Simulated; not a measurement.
**Simulated STM of H-GaAs-Cl chair, 3 layers, AA**

Wanted: filled- and empty-state images of H-GaAs-Cl chair, 3 layers, AA.

Method: plane-wave DFT, PBE-D4, built-in PAW, in the first sound run; inputs show where later runs differ.

## Step 1: The starting structure

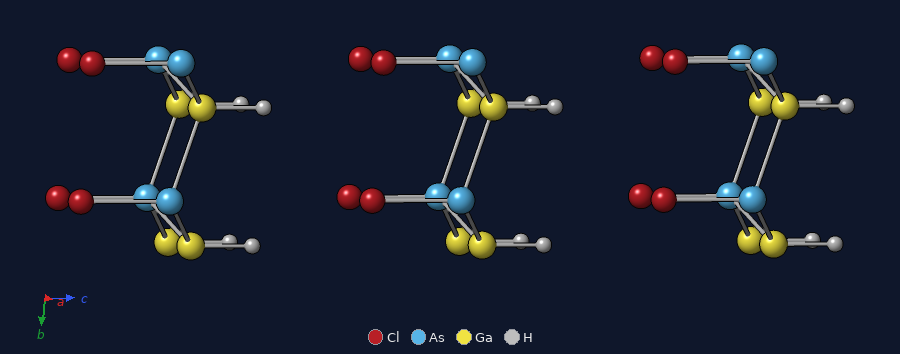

Start, viewed from the side, with the c axis across the page; chlorine red, arsenic blue, gallium yellow, hydrogen light grey. 2×2×1 cells are drawn.

The cell holds 12 atoms: 3 Cl, 3 As, 3 Ga and 3 H. Cell: a = 3.977 Å, b = 3.977 Å, c = 69.030 Å, α = 90.0°, β = 90.0°, γ = 120.0°. Vacuum lies along c.

## Step 2: Relaxation

The starting cell is a guess, so the in-plane lattice and the atoms are relaxed first, with the slab cut off from its images along the normal.

input.yaml reads:

```yaml
crystal:
  lattice:
    - [3.9765, 0.0, 0.0]
    - [-1.98825, 3.4437500181, 0.0]
    - [0.0, 0.0, 69.0299999981]
  atoms:
    - { symbol: Cl, position: [0.6666666667, 0.3333333333, 0.3621613791] }
    - { symbol: As, position: [0.6666666667, 0.3333333333, 0.394176445] }
    - { symbol: Ga, position: [0.3333333333, 0.6666666667, 0.4058138973] }
    - { symbol: H, position: [0.3333333333, 0.6666666667, 0.4279781737] }
    - { symbol: Cl, position: [0.6666666667, 0.3333333333, 0.4670916027] }
    - { symbol: As, position: [0.6666666667, 0.3333333333, 0.4991066686] }
    - { symbol: Ga, position: [0.3333333333, 0.6666666667, 0.5107441209] }
    - { symbol: H, position: [0.3333333333, 0.6666666667, 0.5329083973] }
    - { symbol: Cl, position: [0.6666666667, 0.3333333333, 0.5720218263] }
    - { symbol: As, position: [0.6666666667, 0.3333333333, 0.6040368922] }
    - { symbol: Ga, position: [0.3333333333, 0.6666666667, 0.6156743445] }
    - { symbol: H, position: [0.3333333333, 0.6666666667, 0.6378386209] }
  periodic: [true, true, false]
kpoints:
  mp_grid: { grid: [8, 8, 1] }
hamiltonian:
  xc: pbe
  dispersion: d4
scf:
  occupations: { method: fermi_dirac, width: 0.05 }
  convergence: { dr2_threshold: 1.0e-09 }
relax:
  f_tol: 0.015
  max_steps: 90
  cell: {}
output:
  write_potential: true
  write_density: true
  volumetric_format: npy
```

Started as:

```
> dft run input.yaml --threads 4 --pin off --max-ram 6144MiB --backend cpu --events-out ev --progress --plain --runs-dir out
```

Numbers of over 12 decimals in the logs are rounded to 6 here.

Log:

```text
Warning: relax.cell: scf.convergence.dr2_threshold = 1e-9 eV is looser than the 1.42392519448e-10 eV advised for a relaxation that steers and ends on the stress (1e-10 eV for each atom of the cell: 12, times the square of relax.cell.stress_2d_tol = 0.05 N/m over 29.0 Å (the atoms' height at the walk's start and 5 Å past either face), 1.722e-2 GPa, over a crystal's default 0.05). What an SCF threshold leaves in a stress goes as its square root, and in the free energy as the threshold itself, and one threshold admits the most on a small cell: [figures from the program's tests cut] Set scf.convergence.dr2_threshold to 1.42392519448e-10 eV or tighter. [rest of the remark cut]
Engine: dft, aarch64-unknown-linux-gnu
Pseudopotentials: kind: paw
Pseudopotential: Cl, paw, valence charge 7, recommended cutoff 420 eV (normal), Cl.paw
Pseudopotential: As, paw, valence charge 15, recommended cutoff 420 eV (normal), As.paw
Pseudopotential: Ga, paw, valence charge 13, recommended cutoff 420 eV (normal), Ga.paw
Pseudopotential: H, paw, valence charge 1, recommended cutoff 420 eV (normal), H.paw
Functional definition: PBE
  parameter kappa = 0.804
  parameter beta = 0.066725
  exchange = pbe_x(kappa = kappa, mu = beta*pi^2/3)
  correlation = pbe_c(beta = beta)
Crystal: 12 atoms, lattice volume = 945.302 Å³
Basis set: ecut = 420 eV, 18675 PW (Γ), exchange–correlation on 54×54×960 points (8 copies of the dense FFT grid, shifted against one another)
Bands: 66, of which v1, the nominal top of the filled ones, is band 54 counted from 1 (53 counted from 0)
Symmetry: 6 space group operations
Space group: P3m1 (ITA 156), of the structure as read, at distance tolerance 9.8e-5 Å
k-points: 10 of 64 (time reversal used)
Non-local potential: Cl, projectors of the file, l = 0: 2, l = 1: 2, l = 2: 2
Non-local potential: As, projectors of the file, l = 0: 2, l = 1: 2, l = 2: 3, l = 3: 1
Non-local potential: Ga, projectors of the file, l = 0: 2, l = 1: 2, l = 2: 3, l = 3: 1
Non-local potential: H, projectors of the file, l = 0: 2, l = 1: 1
PAW form: soft (Blöchl's): semilocal exchange-correlation on the pseudo side does not see the compensation charge
PAW one-centre angular grid: Cl, 110 points (default); XC on 64 Gauss nodes
PAW one-centre angular grid: As, 590 points (default); XC on 64 Gauss nodes
PAW one-centre angular grid: Ga, 590 points (default); XC on 64 Gauss nodes
PAW one-centre angular grid: H, 110 points (default); XC on 64 Gauss nodes
Initial density: superposition of atomic densities (neutral atoms: chi_scale 0, normalization atom), corrected by the library's trained network
Initial wavefunctions: pseudopotential atomic-orbital guess
Functional: x = pbe(κ = 0.804, μ = 0.219515), c = pbe(β = 0.066725)
SCF iter   1: F=—  HF=-29208.043122 eV  |F-HF|=—  |Δ(HF+E_count)|=         —  Δρ=1.41e-3  dr2=2.89e-2  ethr=1.77e-3  ⟨swp⟩=10.5  Hψ=3311  notcnv=0  defer=11
preconditioner: auto → Resta (q_TF=auto, 1.900 Å⁻¹)  ε∞=1.7  [insulator: Δε(μ)=0.634 eV  Ē_g=13.174 eV  σ=0.050 eV  W_gap=1.00  n_scr=106 (ndim 8)  ℏωp=10.7 eV  f_vac=0.703  D(μ)=0.00/eV (n_scr^D=0)  ε∞_Penn≈1.7  vacuum switching on, ρ_ref=1.3e-2 e/Å³]
SCF iter   2: F=—  HF=-29208.045258 eV  |F-HF|=—  |Δ(HF+E_count)|=   2.14e-3  Δρ=9.60e-4  dr2=1.31e-1  ethr=2.67e-5  ⟨swp⟩=3.4  Hψ=1448  notcnv=0  defer=53
preconditioner: auto → LDOS  [insulator: Δε(μ)=0.252 eV  Ē_g=13.071 eV  σ=0.050 eV  W_gap=0.55  n_scr=106 (ndim 8)  ℏωp=10.7 eV  f_vac=0.702  D(μ)=0.42/eV (n_scr^D=6)  ε∞_Penn≈1.7  β→1.0]
SCF iter   3: F=—  HF=-29208.042184 eV  |F-HF|=—  |Δ(HF+E_count)|=   3.07e-3  Δρ=5.23e-4  dr2=1.15e-2  ethr=2.67e-5  ⟨swp⟩=3.1  Hψ=864  notcnv=0  defer=53
SCF iter   4: F=—  HF=-29208.041146 eV  |F-HF|=—  |Δ(HF+E_count)|=   1.04e-3  Δρ=2.94e-4  dr2=5.36e-3  ethr=1.06e-5  ⟨swp⟩=2.8  Hψ=1000  notcnv=0  defer=48
SCF iter   5: F=—  HF=-29208.040307 eV  |F-HF|=—  |Δ(HF+E_count)|=   8.39e-4  Δρ=1.05e-4  dr2=1.91e-3  ethr=4.96e-6  ⟨swp⟩=2.8  Hψ=794  notcnv=0  defer=48
SCF iter   6: F=—  HF=-29208.040136 eV  |F-HF|=—  |Δ(HF+E_count)|=   1.71e-4  Δρ=4.15e-5  dr2=5.49e-4  ethr=1.77e-6  ⟨swp⟩=2.3  Hψ=708  notcnv=0  defer=48
SCF iter   7: F=—  HF=-29208.040091 eV  |F-HF|=—  |Δ(HF+E_count)|=   4.50e-5  Δρ=2.20e-5  dr2=3.72e-5  ethr=5.08e-7  ⟨swp⟩=2.6  Hψ=732  notcnv=0  defer=48
SCF iter   8: F=—  HF=-29208.040074 eV  |F-HF|=—  |Δ(HF+E_count)|=   1.65e-5  Δρ=9.20e-6  dr2=1.59e-6  ethr=3.44e-8  ⟨swp⟩=2.9  Hψ=850  notcnv=0  defer=48
SCF iter   9: F=—  HF=-29208.040144 eV  |F-HF|=—  |Δ(HF+E_count)|=   6.92e-5  Δρ=3.16e-6  dr2=3.47e-7  ethr=1.47e-9  ⟨swp⟩=3.0  Hψ=1113  notcnv=0  defer=48
SCF iter  10: F=—  HF=-29208.040144 eV  |F-HF|=—  |Δ(HF+E_count)|=   3.32e-8  Δρ=1.58e-6  dr2=9.24e-8  ethr=3.22e-10  ⟨swp⟩=2.9  Hψ=1073  notcnv=0  defer=48
SCF iter  11: F=—  HF=-29208.040144 eV  |F-HF|=—  |Δ(HF+E_count)|=   7.11e-8  Δρ=6.75e-7  dr2=3.67e-8  ethr=8.56e-11  ⟨swp⟩=2.0  Hψ=835  notcnv=0  defer=48
SCF iter  12: F=-29208.040144 eV  HF=-29208.040144 eV  |F-HF|=5.01e-9  |Δ(HF+E_count)|=   3.36e-8  Δρ=2.03e-7  dr2=8.15e-10  ethr=1.00e-12  ⟨swp⟩=8.8  Hψ=4762  notcnv=0
SCF 1 converged in 12 iterations: F = -29208.040144 eV  dr2 = 8.15e-10
  greatest PAW one-centre occupation: 0.999 electrons in one spin orbital (limit 2), on the As atom at site 9 (counted from 0), in its partial waves of l = 2
relax step   1: F+E_penalty+E_count = -29208.04014375 eV  Δ(F+E_penalty+E_count) = +0.000e0 eV  max|allowed force component| = 5.261e-1 eV/Å  Δτ_max = 0.0000 Å  P = +2.987 N/m  Ω = 945.302 Å³  fix = [c, alpha, beta]  reactions: c +0.000 N/m  (12 SCF iters, accepted)
Crystal: 12 atoms, lattice volume = 967.116 Å³
Basis set: ecut = 420 eV, 18999 PW (Γ), exchange–correlation on 54×54×960 points (8 copies of the dense FFT grid, shifted against one another)
Initial density: handed on by an earlier stage of this run
Initial wavefunctions: those handed on with the density
iter 1 solved again at ethr=4.07e-4 eV; its pass at ethr=3.10e-3 eV (dr2=4.39e-1 eV) is discarded
SCF iter   1: F=—  HF=-29208.205975 eV  |F-HF|=—  |Δ(HF+E_count)|=         —  Δρ=8.72e-3  dr2=4.45e-1  ethr=4.07e-4  ⟨swp⟩=3.3  Hψ=3339  notcnv=0
preconditioner: auto → LDOS  [metal: Δε(μ)=0.081 eV  Ē_g=13.120 eV  σ=0.050 eV  W_gap=0.36  n_scr=118 (ndim 8)  ℏωp=10.5 eV  f_vac=0.706  D(μ)=0.37/eV (n_scr^D=4)  β→1.0]
SCF iter   2: F=—  HF=-29208.259946 eV  |F-HF|=—  |Δ(HF+E_count)|=   5.40e-2  Δρ=4.15e-3  dr2=6.41e-1  ethr=4.07e-4  ⟨swp⟩=5.4  Hψ=1668  notcnv=0  defer=10
[...]
Basis set: ecut = 420 eV, 19155 PW (Γ), exchange–correlation on 60×60×960 points (8 copies of the dense FFT grid, shifted against one another)
Initial wavefunctions: pseudopotential atomic-orbital guess (no wavefunctions were taken with the density)
iter 1 solved again at ethr=2.74e-7 eV; its pass at ethr=3.10e-3 eV (dr2=2.96e-4 eV) is discarded
SCF iter   1: F=—  HF=-29208.171002 eV  |F-HF|=—  |Δ(HF+E_count)|=         —  Δρ=1.77e-4  dr2=8.20e-6  ethr=2.74e-7  ⟨swp⟩=5.1  Hψ=5994  notcnv=0
preconditioner: auto → LDOS  [insulator: Δε(μ)=0.171 eV  Ē_g=13.100 eV  σ=0.050 eV  W_gap=0.68  n_scr=118 (ndim 8)  ℏωp=10.5 eV  f_vac=0.716  D(μ)=0.23/eV (n_scr^D=4)  ε∞_Penn≈1.6  β→1.0]
SCF iter   2: F=—  HF=-29208.186706 eV  |F-HF|=—  |Δ(HF+E_count)|=   1.57e-2  Δρ=1.25e-5  dr2=3.72e-6  ethr=7.59e-9  ⟨swp⟩=3.9  Hψ=1783  notcnv=0  defer=2
SCF iter   3: F=—  HF=-29208.186663 eV  |F-HF|=—  |Δ(HF+E_count)|=   4.37e-5  Δρ=1.33e-5  dr2=7.62e-6  ethr=3.44e-9  ⟨swp⟩=3.3  Hψ=1447  notcnv=0  defer=2
SCF iter   4: F=—  HF=-29208.186703 eV  |F-HF|=—  |Δ(HF+E_count)|=   4.07e-5  Δρ=5.85e-6  dr2=5.85e-7  ethr=3.44e-9  ⟨swp⟩=2.2  Hψ=771  notcnv=0  defer=2
SCF iter   5: F=—  HF=-29208.186704 eV  |F-HF|=—  |Δ(HF+E_count)|=   1.02e-6  Δρ=1.35e-6  dr2=4.31e-8  ethr=5.41e-10  ⟨swp⟩=2.3  Hψ=1047  notcnv=0  defer=2
SCF iter   6: F=—  HF=-29208.186706 eV  |F-HF|=—  |Δ(HF+E_count)|=   1.52e-6  Δρ=5.55e-7  dr2=1.32e-8  ethr=3.99e-11  ⟨swp⟩=3.5  Hψ=1226  notcnv=0  defer=2
SCF iter   7: F=—  HF=-29208.186706 eV  |F-HF|=—  |Δ(HF+E_count)|=   3.57e-7  Δρ=2.66e-7  dr2=1.95e-9  ethr=1.22e-11  ⟨swp⟩=2.3  Hψ=834  notcnv=0  defer=2
iter 8 met the thresholds in force, and the SCF goes on: an eigenvalue changes by 4.25 meV, over its tolerance of 1.07 meV (output.eigenvalues, Limitations)
SCF iter   8: F=-29208.186706 eV  HF=-29208.186706 eV  |F-HF|=7.26e-9  |Δ(HF+E_count)|=   7.13e-9  Δρ=9.68e-8  dr2=2.06e-10  ethr=1.00e-12  ⟨swp⟩=18.6  Hψ=4793  notcnv=0
iter 9 met the thresholds in force, and the SCF goes on: an eigenvalue changes by 2.52 meV, over its tolerance of 1.01 meV (output.eigenvalues, Limitations)
SCF iter   9: F=-29208.186706 eV  HF=-29208.186706 eV  |F-HF|=2.07e-8  |Δ(HF+E_count)|=   1.34e-8  Δρ=4.24e-8  dr2=1.81e-11  ethr=1.00e-12  ⟨swp⟩=7.4  Hψ=3763  notcnv=0
Mixer restart at iter 9: flushing history
SCF iter  10: F=-29208.186706 eV  HF=-29208.186706 eV  |F-HF|=6.98e-10  |Δ(HF+E_count)|=   2.18e-8  Δρ=3.66e-8  dr2=6.11e-11  ethr=1.00e-12  ⟨swp⟩=8.1  Hψ=3601  notcnv=0
SCF 7 converged in 10 iterations: F = -29208.186706 eV  dr2 = 6.11e-11
relax step   7: F+E_penalty+E_count = -29208.18670611 eV  Δ(F+E_penalty+E_count) = -2.531e-3 eV  max|allowed force component| = 1.255e-2 eV/Å  Δτ_max = 0.0000 Å  P = -0.010 N/m  Ω = 978.353 Å³  fix = [c, alpha, beta]  reactions: c -0.000 N/m  stress off target by 9.70e-3 N/m on what of the cell is left free  SCF on the basis re-selected at this cell (its energy is not comparable with the rows above)  (10 SCF iters)
basis re-selected at this cell: Δ(F+E_penalty+E_count) = -2.531e-3 eV, ΔP = +0.013 N/m vs the last step (what re-selecting the basis moved, of the pressure what is left beyond the Pulay correction that the steps carried, after the strain that the cell walked since its last selection, with what the two solves' SCF thresholds leave and, on support functions, any second-order correction that the steps lacked; it is no measure of the basis error at this ecutwfc). The dense FFT grid was sized anew with the basis: this SCF ran on 30×30×480 points, the steps before it on 27×27×480, so part of this shift can come from that change (see relax.cell in the input reference). [rest of the remark cut]
WARN: The output density's exchange-correlation potential varies sharply where the density is thin. Do not read a vacuum level from v_tot or v_xc, or from such a field of the output density. On a cell that repeats whose density bears no net charge and no dipole along the vacuum's axis use v_es (v_loc + v_h of the components); under efield.dipole_correction with no amplitude use v_es + v_field, which holds any externa [...]
SCF converged after 10 iterations
an eigenvalue changed by more than its tolerance at an iteration that met the thresholds in force, so the SCF went on 2 times, its first undamped step at iteration 9: the last check found none over its tolerance
Free energy (F): -29208.186706 eV
Harris-Foulkes:  -29208.186706 eV  (|F-HF|=6.98e-10)
Internal energy: -29208.184728 eV  (E = F + TS)
E sigma→0 (E₀):  -29208.185717 eV
Entropy (-TS):   -0.001978 eV (-0.165 meV/atom)
Fermi energy:    -5.066568 eV
--- Per-component energies (eV) ---
  E_band       = -2384.989142
  E_kinetic    = 1175.338510
  E_local      = -830751.420618  (includes V_loc(G=0)·N_el)
  E_nonlocal   = -647.689937
  E_hartree    = 414587.038207
  E_xc         = -789.444063
  E_vxc        = -807.255801  (∫ρ·V_xc dr)
  E_paw        = -13450.307794  (= ΣΔE_a)
  E_vpaw       = -528.034413  (= ΣTr[D̂ρ^β])
  E_aug_tail   = -0.003525  (compensation charges beyond the density's cutoff)
  E_ewald      = 400670.578759
  E_disp       = -2.274267  (pairwise vdW)
  E_smearing   = -0.001978  (= −TS)
  E_closure    = 0.000000  (closes the sum)
  Σ components = -29208.186706   (vs F -29208.186706, Δ=0.00e0)
--- Forces (eV/Å), atoms counted from 1 ---
  atom   1  Cl     0.00000000     0.00000000     0.00215538
  atom   2  As    -0.00000000     0.00000000    -0.00784296
  atom   3  Ga     0.00000000     0.00000000     0.00963876
  atom   4  H      0.00000000     0.00000000    -0.00296577
  atom   5  Cl     0.00000000     0.00000000    -0.00363050
  atom   6  As    -0.00000000    -0.00000000    -0.00736476
  atom   7  Ga     0.00000000     0.00000000     0.01243898
  atom   8  H      0.00000000     0.00000000    -0.00141326
  atom   9  Cl     0.00000000     0.00000000    -0.00193979
  atom  10  As    -0.00000000    -0.00000000    -0.00773965
  atom  11  Ga     0.00000000     0.00000000     0.01255399
  atom  12  H      0.00000000     0.00000000    -0.00389178
  max |Σ_I F_I| component: 1.37e-6 eV/Å
--- 2D stress c σ (N/m, compression-positive) ---
       -0.009702       0.000000       0.000000
        0.000000      -0.009702       0.000000
        0.000000       0.000000      -0.000000
  P = ½ c Tr σ = -0.0097 N/m
--- Band table (eV; the first three rows and the last of 10) ---
  k-point 0: bands = [... 50 lower, -5.7991, -5.7991, -5.1738, -5.1738, -5.0029, -4.4226, -3.8142, -3.5889, ... 8 higher]
  k-point 1: bands = [... 50 lower, -6.6174, -6.0364, -6.0168, -5.3898, -4.0361, -3.6450, -3.3885, -2.9518, ... 8 higher]
  k-point 2: bands = [... 50 lower, -7.0225, -6.6880, -6.4213, -5.7898, -3.9435, -3.4724, -3.3005, -2.8418, ... 8 higher]
  k-point 9: bands = [... 50 lower, -7.7604, -7.3241, -7.1086, -6.6464, -4.0065, -3.2922, -2.5381, -1.4784, ... 8 higher]
  the weakly bound empty levels are not read free of the cell's end (no_gap_told)
--- Relaxed structure (6 steps of the walk, 6 accepted, 1 SCFs on fresh bases) ---
  F+E_penalty+E_count = -29208.18670611 eV   max|allowed force component| = 1.255e-2 eV/Å   (the final SCF, on the basis selected at the relaxed cell)
  cell:  # Å, volume = 978.3534 Å³
    - [4.045420, 0.0, 0]
    - [-2.022710, 3.503436, 0]
    - [0, 0, 69.0299999981]
  atoms:
    - { symbol: Cl, position: [0.666667, 0.333333, 0.372525] }
    - { symbol: As, position: [0.666667, 0.333333, 0.404123] }
    - { symbol: Ga, position: [0.333333, 0.666667, 0.415528] }
    - { symbol: H, position: [0.333333, 0.666667, 0.438183] }
    - { symbol: Cl, position: [0.666667, 0.333333, 0.467430] }
    - { symbol: As, position: [0.666667, 0.333333, 0.499061] }
    - { symbol: Ga, position: [0.333333, 0.666667, 0.510385] }
    - { symbol: H, position: [0.333333, 0.666667, 0.533037] }
    - { symbol: Cl, position: [0.666667, 0.333333, 0.562278] }
    - { symbol: As, position: [0.666667, 0.333333, 0.593905] }
    - { symbol: Ga, position: [0.333333, 0.666667, 0.605189] }
    - { symbol: H, position: [0.333333, 0.666667, 0.627908] }
```

Elapsed: 2.1 min, on 4 threads of Arm Neoverse V2, shared host; peak memory 2 GiB; 8.4 min of CPU time.

The steps of the relaxation:

| step | energy less that of the first step (eV) | largest force component (eV/Å) | volume (Å³) |
| --- | --- | --- | --- |
| 1 | 0.0000 | 0.5261 | 945.30 |
| 2 | -0.0947 | 0.1735 | 967.12 |
| 3 | -0.1193 | 0.1212 | 976.40 |
| 4 | -0.1355 | 0.1032 | 980.95 |
| 5 | -0.1433 | 0.0602 | 980.26 |
| 6 | -0.1440 | 0.0122 | 978.35 |
| 7* | -0.1466 | 0.0126 | 978.35 |

Relaxation steps marked * repeat the geometry before them on a plane-wave basis chosen anew for their cell, so energy and pressure can jump there.

Forces are held to the 6 operations that the run works with; a distortion that breaks them can't arise in this run.

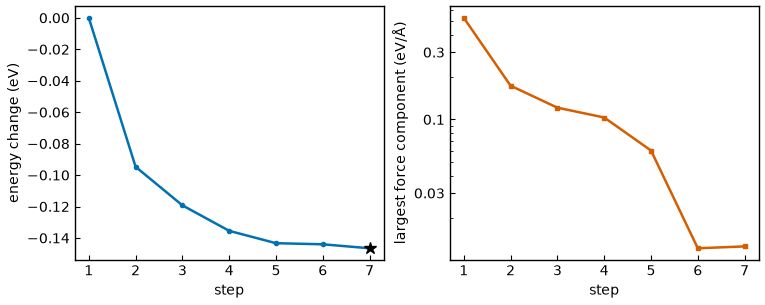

Energy and largest force along the relaxation. Stars mark steps on a basis chosen anew.

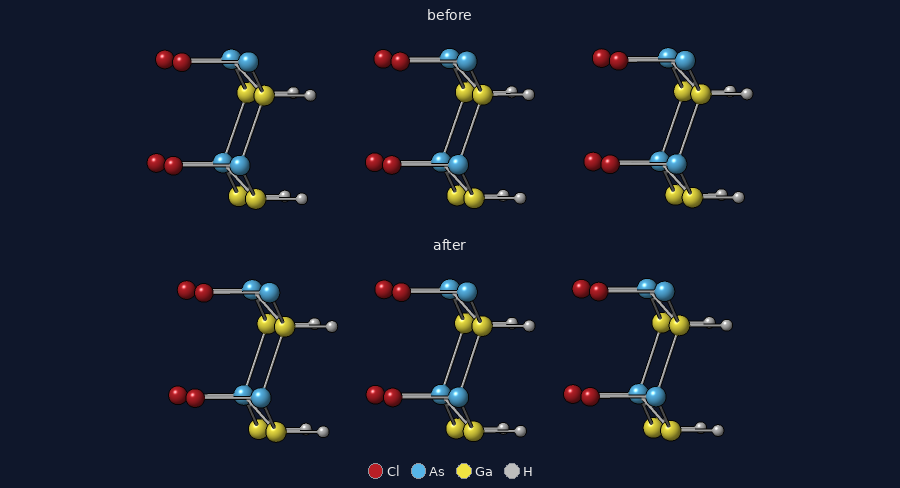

The structure before and after the relaxation, drawn at the same scale.

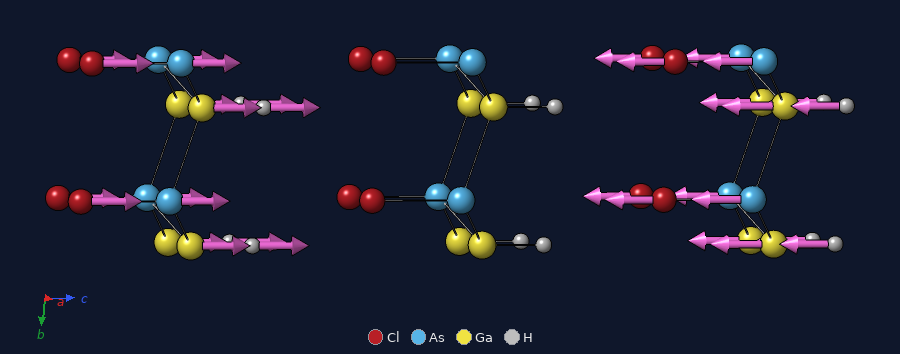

Displacements in the relaxation, exaggerated, measured against the changing cell; the longest in the cell stands for 0.72 Å. 2×2×1 cells are drawn.

| cell as run | before | after | change |
| --- | --- | --- | --- |
| a (Å) | 3.977 | 4.045 | +1.7 % |
| b (Å) | 3.977 | 4.045 | +1.7 % |

The atoms that moved most (Å, along periodic axes as changes of fractional coordinates times the final cell, across vacuum about the mean position):

| atom | dx | dy | dz | length |
| --- | --- | --- | --- | --- |
| Ga11 | 0.000 | 0.000 | -0.724 | 0.724 |
| Cl1 | 0.000 | 0.000 | 0.715 | 0.715 |
| H4 | 0.000 | 0.000 | 0.704 | 0.704 |
| As10 | 0.000 | 0.000 | -0.699 | 0.699 |
| As2 | 0.000 | 0.000 | 0.687 | 0.687 |
| H12 | 0.000 | 0.000 | -0.686 | 0.686 |
| Cl9 | 0.000 | 0.000 | -0.673 | 0.673 |
| Ga3 | 0.000 | 0.000 | 0.671 | 0.671 |

Final coordinates:

```cif
data_structure
_symmetry_space_group_name_H-M 'P 1'
_symmetry_Int_Tables_number 1
_cell_length_a 4.0454
_cell_length_b 4.0454
_cell_length_c 69.0300
_cell_angle_alpha 90.000
_cell_angle_beta 90.000
_cell_angle_gamma 120.000
_cell_volume 978.35
loop_
_atom_site_label
_atom_site_type_symbol
_atom_site_fract_x
_atom_site_fract_y
_atom_site_fract_z
_atom_site_occupancy
Cl1 Cl 0.66667 0.33333 0.37252 1
As2 As 0.66667 0.33333 0.40412 1
Ga3 Ga 0.33333 0.66667 0.41553 1
H4 H 0.33333 0.66667 0.43818 1
Cl5 Cl 0.66667 0.33333 0.46743 1
As6 As 0.66667 0.33333 0.49906 1
Ga7 Ga 0.33333 0.66667 0.51039 1
H8 H 0.33333 0.66667 0.53304 1
Cl9 Cl 0.66667 0.33333 0.56228 1
As10 As 0.66667 0.33333 0.59390 1
Ga11 Ga 0.33333 0.66667 0.60519 1
H12 H 0.33333 0.66667 0.62791 1
```

This step gave:

```
energy at zero smearing : -29208.1857 eV
```

The lattice constant a goes from 3.977 to 4.045 Å.

[end of part 1 of 3]

[Logs are printed without paths, hosts, clocks, repeated set-up lines and the standing remarks that a program may print on its own settings, such as how far it seeks lower states.]

[Hosts, paths, dates, database ids (printed as entryN), source tags and the programs' standing remarks are cut or masked in the printed files.]
